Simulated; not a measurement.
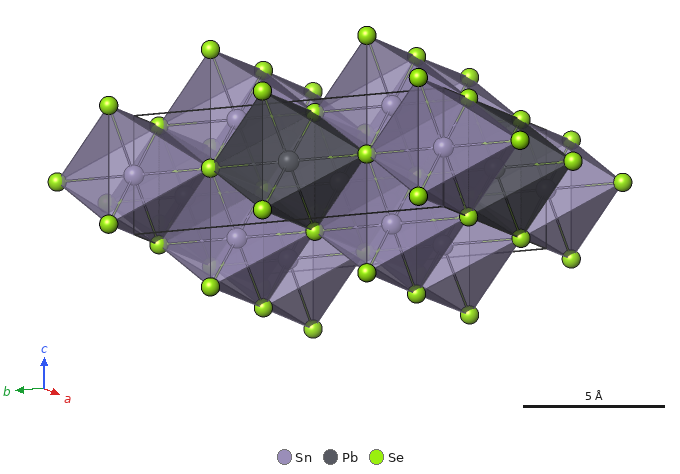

**Figure 1.** The input geometry (polyhedral view of the cell 2 times as large as that of the calculation, set on its symmetry axes, seen at an oblique angle; polyhedra are completed across the faces of the cell). An atom can appear more than once, as a periodic image.

# Single-point calculation, with input and output: Sn3PbSe4

- system: Sn3PbSe4 (Cmmm, 8 atoms in the cell)
- method: DFT PBE, spin-orbit coupling, plane waves, PAW

The structure was made by a generator, so it may or may not be a known phase. The run did not end well.

## Input
```yaml
crystal:
  lattice:
    - [4.3150201, -6.1027561, 0.0]
    - [4.3150201, 6.1027561, 0.0]
    - [0.0, 0.0, 4.3153571]
  atoms:
    - { symbol: Sn, position: [0.0, 0.5, 0.0] }
    - { symbol: Sn, position: [0.0, 0.0, 0.5] }
    - { symbol: Sn, position: [0.5, 0.0, 0.0] }
    - { symbol: Pb, position: [0.5, 0.5, 0.5] }
    - { symbol: Se, position: [0.755324, 0.755324, 0.0] }
    - { symbol: Se, position: [0.752631, 0.247369, 0.5] }
    - { symbol: Se, position: [0.244676, 0.244676, 0.0] }
    - { symbol: Se, position: [0.247369, 0.752631, 0.5] }
basis:
  ecutwfc: 420
kpoints:
  mp_grid: { grid: [6, 6, 8] }
  band_path: { path: [VBM, CBM], npoints: 2 }
hamiltonian:
  xc: pbe
scf:
  occupations: { method: gaussian, width: 0.01 }
output:
  forces: false
  stress: false
  eigenvalues: true
magnetization:
  noncollinear: true
  spin_orbit: true
checkpoint:
  read: start.run
  write: ck
  compress: false
  write_wavefunctions: false
  write_every: 100000
```

Machine: 4 threads of Arm Neoverse V1, 24 GiB of memory available, shared host.

Launched with:
```bash
dft run input.yaml --threads 4 --pin off --max-ram 8192MiB --backend cpu --events-out ev --progress --plain --runs-dir out
```

## The program's output
```
Warning: checkpoint.read: basis.xc_grid differs: saved 2, current 1 (points along each axis for each point of the dense box; where the key is left out runs that use forces, runs that use the stress, dielectric runs by a finite field, finite-displacement phonons, runs of phonons.displacement_patterns under a GGA or a meta-GGA, phonons by method: dfpt, dielectric runs by the response, runs on support functions, runs on PAW files under a meta-GGA or a hybrid on one, runs at kind: all_electron or under a hybrid on a GGA, runs under a text's formulas of a gradient, and runs on PAW files that evaluate rPW86 or Becke's exchange or LYP's correlation can take a finer level, which can go by the root key accuracy; a number is taken as typed: the saved number, typed, holds this deck to the state's level, where the deck is accepted there); the SCF iterates at this deck's level from the saved density; a trajectory continued from that state goes on on another energy surface; basis.xc_grid: 2, typed and accepted, keeps it on the saved one
Engine: dft, aarch64-unknown-linux-gnu
Pseudopotentials: kind: paw_fr
Pseudopotential: Sn, paw_fr, valence charge 14, recommended cutoff 420 eV (normal), Sn.paw#standard-fr
Pseudopotential: Pb, paw_fr, valence charge 14, recommended cutoff 420 eV (normal), Pb.paw#standard-fr
Pseudopotential: Se, paw_fr, valence charge 16, recommended cutoff 420 eV (normal), Se.paw#standard-fr
Functional definition: PBE
  parameter kappa = 0.804
  parameter beta = 0.06672455060314922
  exchange = pbe_x(kappa = kappa, mu = beta*pi^2/3)
  correlation = pbe_c(beta = beta)
non-collinear run that drives no moment, with spin-orbit: no starting moment large enough to seed its density (crystal.atoms[].spin), no starting occupations that ask for one, no magnetisation constraint and no magnetic field, so the semilocal B_xc is pinned to zero
Crystal: 8 atoms, lattice volume = 227.277 Å³
Basis set: ecut = 420 eV, 4381 PW (Γ)
Bands: 144, of which v1, the nominal top of the filled ones, is band 120 counted from 1 (119 counted from 0)
Symmetry: 8 space group operations + 8 with time reversal
Magnetic group: BNS 65.482 (UNI 580), of the structure as read, at distance tolerance 6.1e-5 Å
k-points: 65 of 288
Projection manifold: j_resolved (fully-relativistic pseudo-atomic orbitals)
Non-local potential: Sn, projectors of the file, l = 0: 2, l = 1: 4, l = 2: 4, l = 3: 4
Non-local potential: Pb, projectors of the file, l = 0: 2, l = 1: 4, l = 2: 4, l = 3: 4
Non-local potential: Se, projectors of the file, l = 0: 2, l = 1: 4, l = 2: 6, l = 3: 2
PAW form: soft (Blöchl's): semilocal exchange-correlation on the pseudo side does not see the compensation charge
PAW one-centre angular grid: Sn, 590 points (default); XC on 64 Gauss nodes
PAW one-centre angular grid: Pb, 590 points (default); XC on 96 Gauss nodes
PAW one-centre angular grid: Se, 590 points (default); XC on 96 Gauss nodes
Initial density: read from a saved state, or passed on in memory by an earlier SCF of this step, an earlier step, the calling program or the single point that the run made first
Initial wavefunctions: pseudopotential atomic-orbital guess
Functional: x = pbe(κ = 0.804, μ = 0.2195149727645171), c = pbe(β = 0.06672455060314922)
iter 1 solved again at ethr=3.87e-8 eV; its pass at ethr=3.10e-3 eV (dr2=4.65e-5 eV) is discarded
SCF iter   1: F=—  HF=-51904.653081 eV  |F-HF|=—  |Δ(HF+E_count)|=         —  Δρ=1.52e-6  dr2=2.91e-9  dr2_m=0.00e0 (ungated)  ethr=3.87e-8  |M|=0.00e0 ∫|m|=0.00e0 μB  |m|>n=0.0e0 m-floor=0.0e0 τ_xc=0.0e0  β_m=0.30  ⟨swp⟩=5.1  Hψ=34743  notcnv=0
eigensolver tolerance schedule: the retry pair's looser diagonalisation over-reported the residual by 15971.90 of it (diagonalisation noise at 0.25 of the residual, at the tolerance the schedule requests for it); recorded, not acted on — ethr = c·dr2/N_el stays at c = 1.0e-1
preconditioner: auto → Resta (q_TF=auto, 2.453 Å⁻¹)  ε∞=2.9  [insulator: Δε(μ)=0.162 eV  Ē_g=15.943 eV  σ=0.010 eV  W_gap=1.00  n_scr=56 (ndim 8)  ℏωp=22.0 eV  f_vac=0.021  D(μ)=0.00/eV (n_scr^D=0)  ε∞_Penn≈2.9]
spin=Noncollinear: Resta preconditioning applied to the charge; magnetization (m_x, m_y, m_z) channels mix plain (no charge-response kernel on spin).
SCF iter   2: F=-51904.653082 eV  HF=-51904.653082 eV  |F-HF|=3.54e-9  |Δ(HF+E_count)|=   5.92e-7  Δρ=1.06e-6  dr2=1.44e-9  dr2_m=0.00e0 (ungated)  ethr=2.42e-12  |M|=0.00e0 ∫|m|=0.00e0 μB  |m|>n=0.0e0 m-floor=0.0e0 τ_xc=0.0e0  ⟨swp⟩=6.5  Hψ=18112  notcnv=0
SCF 1 converged in 2 iterations: F = -51904.653082 eV  dr2 = 1.44e-9
  greatest PAW one-centre occupation: 0.999 electrons in one spin orbital (limit 2), on the Se atom at site 6 (counted from 0), in its partial waves of l = 2
NSCF: frozen V_eff on 52 k-points
NSCF: frozen V_eff on 52 k-points
NSCF: frozen V_eff on 52 k-points
NSCF: frozen V_eff on 52 k-points
NSCF: frozen V_eff on 43 k-points
```

## What the run reported

- outcome: stopped at the time limit
- space group (tolerance 0.01 Å): Cmmm (65)
- wall time: 11 min (CPU time 44 min)
- peak memory: 3.8 GiB

## Diagnosis

The run was cut off by its time limit, so the output is incomplete.
